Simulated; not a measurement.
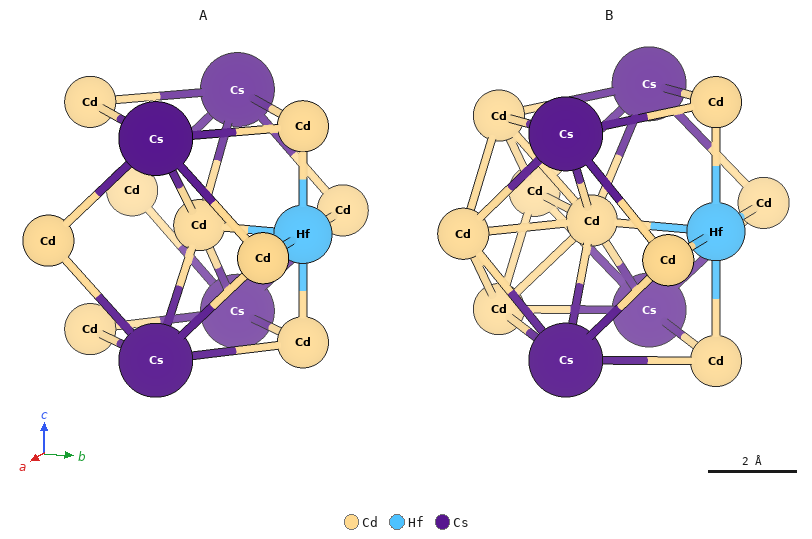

Two geometries of solid Cs$_{2}$HfCd$_{6}$ (a generated structure, set up in Fm-3m), drawn at one scale. One is the start of a relaxation, the other its converged end. The picture is a ball-and-stick view of the atoms within 5.0 Å of the atom that moves most (axes of the conventional cell (4 times the calculation's cell)), seen slightly off an axis. Lengths and directions refer to the drawn axes.

The calculation used DFT, PAW plane waves, r2SCAN. Set-up: plane-wave cutoff 500 eV; k-point mesh 6 × 6 × 6; occupations fermi dirac; smearing width 0.1 eV; no spin polarisation; cell and atoms relaxed; at most 60 steps.

Which of the two is the end point?

Structure B is the relaxed one. The start is a swapped structure. After 4 accepted moves (5 points after the start) the energy has fallen by 352 meV per atom. Largest force component: 2.6 eV/Å at the start, 0.00024 eV/Å at the end. The pressure goes from 8.80 to −0.03 GPa. At 1 point the geometry stayed and the basis and grid were re-selected for the new cell (energy shift of 0.7 meV per atom at most each time). The largest moves relative to the cell, 0.45 Å, are those of Cd atoms. Cs and Hf stay in place. Cell: a = b = c 10.390 → 10.603 Å (+2.0 %). Volume +6.3 %. Near-neighbour distances that change, for instance: Cd–Cd 3.766 → 3.207 Å, Cd–Hf 2.532 → 3.033 Å, Cd–Cs 3.674 → 3.768 Å. Bond angles that change, for instance: Cs–Cd–Cs 178.0° → 168.3°, Hf–Cd–Cs 91.0° → 84.2°. The space group stays Fm-3m (No. 225).

Timing: the run behind this (9 atoms in its input) took 2.4 min of wall time on 2 threads of Intel Xeon Platinum 8488C (Sapphire Rapids), with a peak memory of 1.9 GiB. Launch command: `dft run input.yaml --threads 2 --pin off --max-ram 2560MiB --backend cpu --events-out ev --progress --plain --runs-dir out`. The host was shared with other jobs. The program was a development build.
